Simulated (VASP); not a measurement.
Run report: CdSe, single-point calculation

- system: CdSe (F-43m, 2 atoms in the cell)
- method: DFT, plane waves, PAW, settings varied from a PBEsol run (VASP 6.6.1)

The structure was built on a prototype by a generator. The geometry comes from this level: r2SCAN.

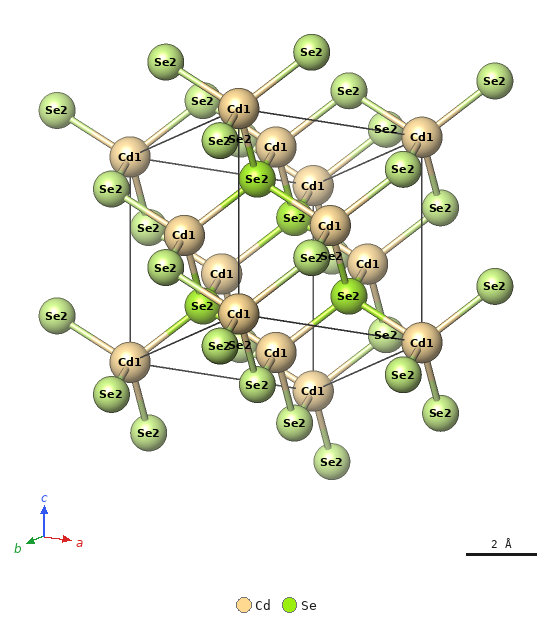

**Figure 1.** The structure as given in the input (ball-and-stick view of the cell 4 times as large as that of the calculation, set on its symmetry axes, seen at an oblique angle; neighbours outside the cell are drawn fainter; atoms are numbered from 1 in the order of the input). Near neighbours in the crystal (not all of them lie inside the picture): Cd has 4 Se at 2.66 Å; Se has 4 Cd at 2.66 Å.

Key numbers:

- outcome: converged
- space group (tolerance 0.01 Å): F-43m (216)
- electrons treated: 18
- free energy: −6.7491 eV
- Fermi energy: 0.724 eV
- band gap: 0.43 eV
- pressure: −2.59 GPa
- largest force (length of the vector): under 0.001 eV/Å
- hardware: 1 CPU thread, shared host
- wall time: 24 s
- peak memory: 0.18 GiB

Settings chosen away from the usual ones: IVDW = 12.

INCAR:
```
ENCUT = 520.000000
SIGMA = 0.010000
EDIFF = 1.00e-07
GGA = PS
PREC = Accurate
IBRION = -1
ISIF = 2
ISMEAR = 0
NBANDS = 16
NELM = 120
NSW = 0
LASPH = .TRUE.
LCHARG = .FALSE.
LWAVE = .FALSE.
LREAL = .FALSE.
IVDW = 12
```

KPOINTS:
```
KPOINTS created by Atomic Simulation Environment
0
Gamma
8 8 8
0 0 0
```

POSCAR:
```
Cd Se
 1.0000000000000000
    -0.0000000000000000    3.0677809653893693    3.0677809653893693
     3.0677809653893693    0.0000000000000000    3.0677809653893693
     3.0677809653893693    3.0677809653893693    0.0000000000000000
 Cd  Se
   1   1
Cartesian
  0.0000000000000000  0.0000000000000000  0.0000000000000000
  1.5338904826946846  1.5338904826946846  1.5338904826946846
```

Launched with:
```bash
mpirun -np 1 vasp_std
```

OSZICAR:
```
N       E                     dE             d eps       ncg     rms          rms(c)
DAV:   1     0.105305934844E+03    0.10531E+03   -0.87472E+03   952   0.100E+03
DAV:   2    -0.256616698350E+01   -0.10787E+03   -0.10197E+03  1168   0.247E+02
DAV:   3    -0.653907379114E+01   -0.39729E+01   -0.39672E+01  1072   0.491E+01
DAV:   4    -0.655574411796E+01   -0.16670E-01   -0.16670E-01  1216   0.321E+00
DAV:   5    -0.655584695975E+01   -0.10284E-03   -0.10284E-03  1080   0.217E-01    0.562E+00
DAV:   6    -0.619759001589E+01    0.35826E+00   -0.57646E-01  1360   0.959E+00    0.458E+00
DAV:   7    -0.617518962108E+01    0.22400E-01   -0.12500E-01  1048   0.242E+00    0.210E+00
DAV:   8    -0.617386153429E+01    0.13281E-02   -0.12500E-02  1104   0.135E+00    0.215E-01
DAV:   9    -0.617377196653E+01    0.89568E-04   -0.13270E-03  1160   0.480E-01    0.431E-02
DAV:  10    -0.617379513110E+01   -0.23165E-04   -0.14127E-04  1144   0.151E-01    0.384E-02
DAV:  11    -0.617382150585E+01   -0.26375E-04   -0.45736E-05  1152   0.487E-02    0.170E-02
DAV:  12    -0.617382104870E+01    0.45715E-06   -0.13942E-06  1080   0.146E-02    0.895E-03
DAV:  13    -0.617382128979E+01   -0.24109E-06   -0.12935E-06  1160   0.715E-03    0.298E-03
DAV:  14    -0.617382126199E+01    0.27802E-07   -0.73735E-08   880   0.174E-03
   1 F= -.67491023E+01 E0= -.67491023E+01  d E =-.243544E-62
```

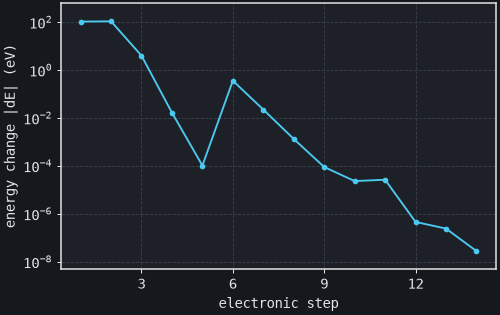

**Figure 2.** Convergence of the self-consistent field: energy change |dE| against the electronic step. It takes 14 electronic steps. The density is held fixed in the first few steps, and dE rises again when its update begins.

Parts of OUTCAR:
```
k-points           NKPTS =     29   k-points in BZ     NKDIM =     29   number of bands    NBANDS=     16

   NELECT =      18.0000    total number of electrons

   dimension x,y,z NGX =    32 NGY =   32 NGZ =   32
   dimension x,y,z NGXF=    64 NGYF=   64 NGZF=   64

  energy-cutoff  :      520.00
  volume of cell :       57.74
      direct lattice vectors                 reciprocal lattice vectors
     0.000000000  3.067780965  3.067780965    -0.162984257  0.162984257  0.162984257
     3.067780965  0.000000000  3.067780965     0.162984257 -0.162984257  0.162984257
     3.067780965  3.067780965  0.000000000     0.162984257  0.162984257 -0.162984257

 k-points in reciprocal lattice and weights: KPOINTS created by Atomic Simulation Env
   0.00000000  0.00000000  0.00000000       0.002
   0.12500000  0.00000000  0.00000000       0.016
   0.25000000  0.00000000  0.00000000       0.016
   0.37500000  0.00000000  0.00000000       0.016
   0.50000000  0.00000000  0.00000000       0.008
   0.12500000  0.12500000  0.00000000       0.012
   0.25000000  0.12500000  0.00000000       0.047
   0.37500000  0.12500000  0.00000000       0.047
   0.50000000  0.12500000  0.00000000       0.047
  -0.37500000  0.12500000  0.00000000       0.047
  -0.25000000  0.12500000  0.00000000       0.047
  -0.12500000  0.12500000  0.00000000       0.023
   0.25000000  0.25000000  0.00000000       0.012
   0.37500000  0.25000000  0.00000000       0.047
   0.50000000  0.25000000  0.00000000       0.047
  -0.37500000  0.25000000  0.00000000       0.047
  -0.25000000  0.25000000  0.00000000       0.023
   0.37500000  0.37500000  0.00000000       0.012
   0.50000000  0.37500000  0.00000000       0.047
  -0.37500000  0.37500000  0.00000000       0.023
   0.50000000  0.50000000  0.00000000       0.006
   0.37500000  0.25000000  0.12500000       0.047
   0.50000000  0.25000000  0.12500000       0.094
  -0.37500000  0.25000000  0.12500000       0.047
   0.50000000  0.37500000  0.12500000       0.047
  -0.37500000  0.37500000  0.12500000       0.094
  -0.25000000  0.37500000  0.12500000       0.047
  -0.37500000  0.50000000  0.12500000       0.023
  -0.25000000  0.50000000  0.25000000       0.012

 E-fermi :   0.7239

 k-point     1 :       0.0000    0.0000    0.0000
  band No.  band energies     occupation
      1     -11.8713      2.00000
      2      -7.2181      2.00000
      3      -7.2181      2.00000
      4      -7.2181      2.00000
      5      -6.8645      2.00000
      6      -6.8645      2.00000
      7       0.6082      2.00000
      8       0.6082      2.00000
      9       0.6082      2.00000
     10       1.0393      0.00000
     11       6.4619      0.00000
     12       6.4619      0.00000
     13       6.4619      0.00000
     14      10.0995      0.00000
     15      11.6122      0.00000
     16      11.6122      0.00000

 k-point     2 :       0.1250    0.0000    0.0000
  band No.  band energies     occupation
      1     -11.8199      2.00000
      2      -7.2018      2.00000
      3      -7.2018      2.00000
      4      -7.1723      2.00000
      5      -6.8654      2.00000
      6      -6.8654      2.00000
      7      -0.6260      2.00000
      8       0.4872      2.00000
      9       0.4872      2.00000
     10       2.0743      0.00000
     11       6.2309      0.00000
     12       6.6598      0.00000
     13       6.6598      0.00000
     14      10.8239      0.00000
     15      10.8239      0.00000
     16      10.8355      0.00000

 k-point     3 :       0.2500    0.0000    0.0000
  band No.  band energies     occupation
      1     -11.6943      2.00000
      2      -7.1664      2.00000
      3      -7.1664      2.00000
      4      -7.0174      2.00000
      5      -6.8626      2.00000
      6      -6.8626      2.00000
      7      -2.0387      2.00000
      8       0.2201      2.00000
      9       0.2201      2.00000
     10       2.7634      0.00000
     11       6.4268      0.00000
     12       6.9695      0.00000
     13       6.9695      0.00000
     14      10.5156      0.00000
     15      10.5745      0.00000
     16      10.5745      0.00000

 k-point     4 :       0.3750    0.0000    0.0000
  band No.  band energies     occupation
      1     -11.5670      2.00000
      2      -7.1383      2.00000
      3      -7.1383      2.00000
      4      -6.8507      2.00000
      5      -6.8507      2.00000
      6      -6.7579      2.00000
      7      -3.1962      2.00000
      8      -0.0206      2.00000
      9      -0.0206      2.00000
     10       2.8823      0.00000
     11       7.0084      0.00000
     12       7.0084      0.00000
     13       7.3191      0.00000
     14      10.2108      0.00000
     15      11.4349      0.00000
     16      11.4349      0.00000

 k-point     5 :       0.5000    0.0000    0.0000
  band No.  band energies     occupation
      1     -11.5140      2.00000
      2      -7.1293      2.00000
      3      -7.1293      2.00000
      4      -6.8425      2.00000
      5      -6.8425      2.00000
      6      -6.5908      2.00000
      7      -3.6895      2.00000
      8      -0.1144      2.00000
      9      -0.1144      2.00000
     10       2.8644      0.00000
     11       6.9639      0.00000
     12       6.9639      0.00000
     13       7.8158      0.00000
     14      10.4085      0.00000
     15      12.5958      0.00000
     16      12.5958      0.00000

 [... the levels of 23 k-points are left out ...]

 k-point    29 :      -0.2500    0.5000    0.2500
  band No.  band energies     occupation
      1     -11.4022      2.00000
      2      -7.0418      2.00000
      3      -7.0376      2.00000
      4      -6.8974      2.00000
      5      -6.8600      2.00000
      6      -6.4135      2.00000
      7      -3.3041      2.00000
      8      -1.5653      2.00000
      9      -1.5334      2.00000
     10       5.4897      0.00000
     11       5.7125      0.00000
     12       6.9268      0.00000
     13       8.0708      0.00000
     14      10.8656      0.00000
     15      13.0451      0.00000
     16      13.5436      0.00000

  Total      -0.93495    -0.93495    -0.93495    -0.00000    -0.00000     0.00000
  in kB     -25.94154   -25.94154   -25.94154    -0.00000    -0.00000     0.00000
  external pressure =      -25.94 kB  Pullay stress =        0.00 kB

 POSITION                                       TOTAL-FORCE (eV/Angst)
 -----------------------------------------------------------------------------------
      0.00000      0.00000      0.00000        -0.000000     -0.000000     -0.000000
      1.53389      1.53389      1.53389         0.000000      0.000000      0.000000
 -----------------------------------------------------------------------------------
    total drift:                               -0.000000     -0.000000     -0.000000

  FREE ENERGIE OF THE ION-ELECTRON SYSTEM (eV)
  ---------------------------------------------------
  free  energy   TOTEN  =        -6.7491023441 eV

  energy  without entropy=       -6.7491023441  energy(sigma->0) =       -6.74910234
```

Hardware: one MPI rank of Intel Xeon Platinum 8488C. The machine was shared with other jobs.
